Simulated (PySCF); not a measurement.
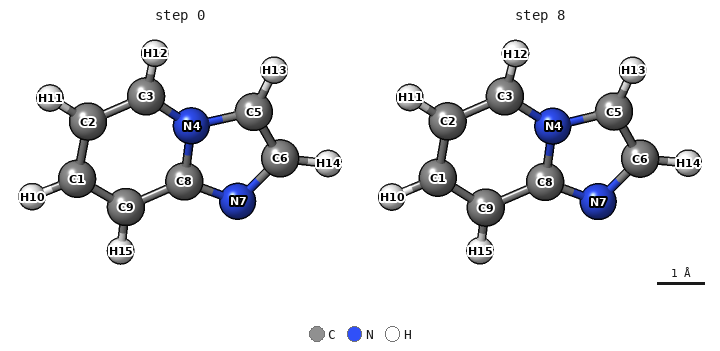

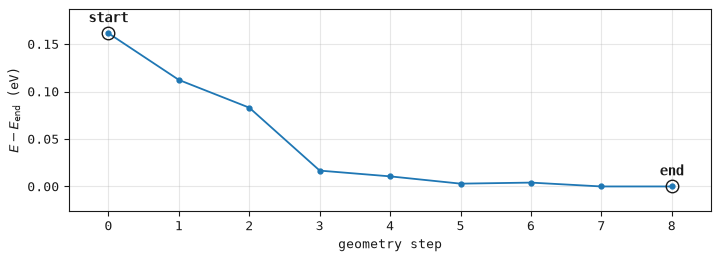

First and last geometry of a relaxation of C7H6N2, with the history of the run. Style: ball-and-stick. Shown at a tilt.

The start comes from GFN2-xTB. Its atoms were then displaced at random by about 0.01 Å.

Method: PySCF, PBE0-D3(BJ)/def2-TZVP geometry optimisation, gas phase. 

What do the curves and the structures tell?

Answer. It converged. The atom that moves furthest after the best rigid fit is N4 (0.035 Å). By element the largest moves are N 0.035 Å, H 0.033 Å, C 0.029 Å. Some distances before and after: C3–N4 1.312 → 1.363 Å, C1–H10 1.050 → 1.083 Å, N4–C5 1.393 → 1.369 Å, C1–C2 1.438 → 1.416 Å. Among the angles between lasting bonds that change: N4–C3–H12 119.8° → 116.7°, C9–C1–H10 122.7° → 120.1°, C2–C1–C9 118.1° → 120.4°. The energy falls by 0.161 eV in 8 geometry steps.

```
step  E − E(0), eV
   0        0.0000
   1       -0.0492
   2       -0.0784
   3       -0.1447
   4       -0.1508
   5       -0.1585
   6       -0.1574
   7       -0.1614
   8       -0.1614
```

Time and hardware: the PBE0-D3(BJ)/def2-TZVP geometry optimisation behind this (15 atoms in its input) took 2.5 min on 2 threads of AMD EPYC 9R45, with a peak memory of 2 GiB. The host was shared, so the time is rough.
